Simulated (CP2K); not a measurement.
# Near-edge X-ray absorption of acetylacetonitrile by TDDFT, part 3 of 3

Where do the core excitations of acetylacetonitrile lie (C K edge), and which settings decide that?

CP2K 2026.2; core excitations of acetylacetonitrile by linear-response TDDFT with core-valence separation.

So far. Step 6 (Another basis, C K edge): Against PBEh(45%) in aug-cc-pVDZ, the leading lines move by -0.07 eV (C1, to 284.91), -0.30 eV (C2, to 281.85), -0.22 eV (C4, to 284.64) and -0.36 eV (C5, to 282.17); the strength of C1's goes from 0.0246 to 0.0342. The next line of C1 over the strength cut lies 0.14 eV higher, against 0.09. Step 7 (Full TDDFT, C K edge): Against PBEh(45%) in aug-cc-pVDZ, the leading lines stay where they were.

### 8. Another input, C K edge

Level of this step: core excitations by linear-response TDDFT with core-valence separation, all-electron GAPW, PBEh(45%) (CP2K).

In this try the input is made faulty on purpose, to show what that does.

run.inp

```
&GLOBAL
  PROJECT mol
  RUN_TYPE ENERGY
  PRINT_LEVEL LOW
  PREFERRED_DIAG_LIBRARY SCALAPACK
&END GLOBAL
&FORCE_EVAL
  &DFT
    BASIS_SET_FILE_NAME EMSL_BASIS_SETS
    POTENTIAL_FILE_NAME POTENTIAL
    AUTO_BASIS RI_XAS MEDIUM
    CHARGE 0
    &MGRID
      CUTOFF 300
      REL_CUTOFF 50
      NGRIDS 5
    &END MGRID
    &QS
      METHOD GAPW
    &END QS
    &POISSON
      PERIODIC NONE
      PSOLVER WAVELET
    &END POISSON
    &SCF
      SCF_GUESS ATOMIC
      EPS_SCF 1.0E-07
      MAX_SCF 3
    &END SCF
    &XC
      &XC_FUNCTIONAL
        &HYB_GGA_XC_PBEH
          _BETA 0.45
        &END HYB_GGA_XC_PBEH
      &END XC_FUNCTIONAL
      &HF
        FRACTION 0.45
        &MEMORY
          MAX_MEMORY 4800
        &END MEMORY
      &END HF
    &END XC
    &XAS_TDP
      &DONOR_STATES
        DEFINE_EXCITED BY_INDEX
        ATOM_LIST 1 2 4 5
        STATE_TYPES 1s 1s 1s 1s
        N_SEARCH 6
        LOCALIZE
      &END DONOR_STATES
      TAMM_DANCOFF T
      N_EXCITED 30
      GRID C 150 200
      &KERNEL
        RI_REGION 3
        &XC_FUNCTIONAL
          &HYB_GGA_XC_PBEH
            _BETA 0.45
          &END HYB_GGA_XC_PBEH
        &END XC_FUNCTIONAL
        &EXACT_EXCHANGE
          FRACTION 0.45
        &END EXACT_EXCHANGE
      &END KERNEL
    &END XAS_TDP
    &LOCALIZE
    &END LOCALIZE
  &END DFT
  &SUBSYS
    &CELL
      ABC 14 14 14
      PERIODIC NONE
    &END CELL
    &TOPOLOGY
      &CENTER_COORDINATES
      &END CENTER_COORDINATES
    &END TOPOLOGY
    &COORD
      C    -1.642008   -0.113966    0.082620
      C    -0.310526    0.497380   -0.288289
      O    -0.199790    1.542687   -0.903323
      C     0.919367   -0.317326    0.176055
      C     2.201173    0.272569   -0.176997
      N     3.233768    0.731259   -0.452259
      H    -1.720729   -0.228987    1.174155
      H    -2.457276    0.517533   -0.281828
      H    -1.733363   -1.122575   -0.348261
      H     0.860656   -0.447567    1.268789
      H     0.848729   -1.331007   -0.250661
    &END COORD
    &KIND C
      BASIS_SET aug-cc-pVDZ
      POTENTIAL ALL
    &END KIND
    &KIND O
      BASIS_SET aug-cc-pVDZ
      POTENTIAL ALL
    &END KIND
    &KIND N
      BASIS_SET aug-cc-pVDZ
      POTENTIAL ALL
    &END KIND
    &KIND H
      BASIS_SET aug-cc-pVDZ
      POTENTIAL ALL
    &END KIND
  &END SUBSYS
&END FORCE_EVAL
```

Launch:

```bash
OMP_NUM_THREADS=2 cp2k.psmp -i run.inp -o run.out
```

Numbers of over 12 decimals in the logs are rounded to 6 here.

What it wrote:

```text
[banner, memory and clock lines left out]
 [... set-up lines ...]
 [... banner ...]
 TOTAL NUMBERS AND MAXIMUM NUMBERS
  Total number of            - Atomic kinds:                                   4
                             - Atoms:                                         11
                             - Shell sets:                                    73
                             - Shells:                                        79
                             - Primitive Cartesian functions:                137
                             - Cartesian basis functions:                    195
                             - Spherical basis functions:                    183
  Maximum angular momentum of the orbital basis functions:                     2
 SCF PARAMETERS         Density guess:                                    ATOMIC
                        max_scf:                                               3
                        max_scf_history:                                       0
                        max_diis:                                              4
                        eps_scf:                                        1.00E-07
                        eps_scf_history:                                0.00E+00
                        eps_diis:                                       1.00E-01
                        eps_eigval:                                     1.00E-05
                        level_shift [a.u.]:                             0.000000
                        Mixing method:                           DIRECT_P_MIXING
                        No outer SCF
 Extrapolation method: initial_guess
 Number of electrons:                                                         44
 Number of occupied orbitals:                                                 22
 Number of molecular orbitals:                                                22
 Number of orbital functions:                                                183
 Number of independent orbital functions:                                    183
 SCF WAVEFUNCTION OPTIMIZATION
  Step     Update method      Time    Convergence         Total energy    Change
     1 P_Mix/Diag. 0.40E+00   13.1     1.16153270      -286.4276614655 -2.86E+02
     2 P_Mix/Diag. 0.40E+00    3.0     0.89622663      -285.6937248565  7.34E-01
     3 P_Mix/Diag. 0.40E+00    3.0     0.47300313      -285.3819533003  3.12E-01
  Leaving inner SCF loop after reaching     3 steps.
  Electronic density on regular grids:        -32.8860102243       11.1139897757
  Core density on regular grids:               44.0000000000       -0.0000000000
  Hard and soft densities (Lebedev):         -223.0645149813     -211.9505249017
  Total Rho_soft + Rho1_hard - Rho1_soft      -44.0000003039
  Total charge density (r-space):              -0.0000003039
  Total Rho_soft + Rho0_soft (g-space):        -0.0000003740
  Overlap energy of the core charge distribution:               2.90102e-05
  Self energy of the core charge distribution:               -244.213053
  Core Hamiltonian energy:                                    -42.057019
  Hartree energy:                                              88.632358
  Exchange-correlation energy:                                 -8.852987
  Hartree-Fock Exchange energy:                               -16.590898
  GAPW| Exc from hard and soft atomic rho1:                   -12.911323
  GAPW| local Eh = 1 center integrals:                        -49.389061
  Total energy:                                              -285.381953
 *******************************************************************************
 *   ___                                                                       *
 *  /   \                                                                      *
 * [ABORT]                                                                     *
 *  \___/     SCF run NOT converged. To continue the calculation regardless,   *
 *    |             please set the keyword IGNORE_CONVERGENCE_FAILURE.         *
 *  O/|                                                                        *
 * /| |                                                                        *
 * / \                                                            qs_scf.F:702 *
 *******************************************************************************
```

Wall time 21 s (2 threads of Arm Neoverse V2, shared host); peak memory 2 GiB.

The run stopped without converging, so none of its numbers is a property of the system.

The fault put into the input: the SCF is cut at three steps.

### 9. The C K edge level by level

```
           level  exact exchange (%)  C1 (eV)  C2 (eV)  C4 (eV)  C5 (eV)
       PBEh(45%)                  45  284.98*   282.15   284.86   282.53
       PBEh(60%)                  60  288.70*   285.78  289.49*   286.39
PBEh(45%) + GW2X                  45  291.43*   288.66   291.02   289.19
```

Leading lines; a star marks one with a weaker line over the strength cut below it.

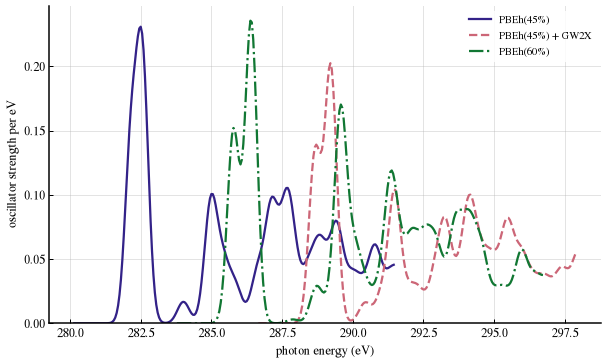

The spectrum at each level.

### 10. Results

| Quantity | Value |
| --- | --- |
| C 1s ionisation energy, PBEh(45%) + GW2X | C1 293.24, C2 296.06, C4 294.10 and C5 294.03 eV |
| C K edge, leading lines, PBEh(45%) + GW2X | C1 291.43 eV, C2 288.66 eV, C4 291.02 eV and C5 289.19 eV |

What this shows: At PBEh(45%) + GW2X the leading lines run from C2 (bonded to 2 C and O) to C1 (bonded to C and 3 H) over 2.77 eV. Lines are vertical, at one geometry, with no vibrational structure. GW2X ionisation energies and lines can be off by 1 to 2 eV either way, and a good line position may hide errors that cancel. These values hold no scalar relativity, about 0.1 eV for C 1s. Rydberg lines, and the discretised continuum above threshold, depend on the basis and the box.

[Banner, clock and machine lines of the logs are left out without a mark of their own.]

[Logs are printed without paths, hosts, clocks, repeated set-up lines and the standing remarks that a program may print on its own settings, such as how far it seeks lower states.]

[Hosts, paths, dates, database ids (printed as entryN), source tags and the programs' standing remarks are cut or masked in the printed files.]
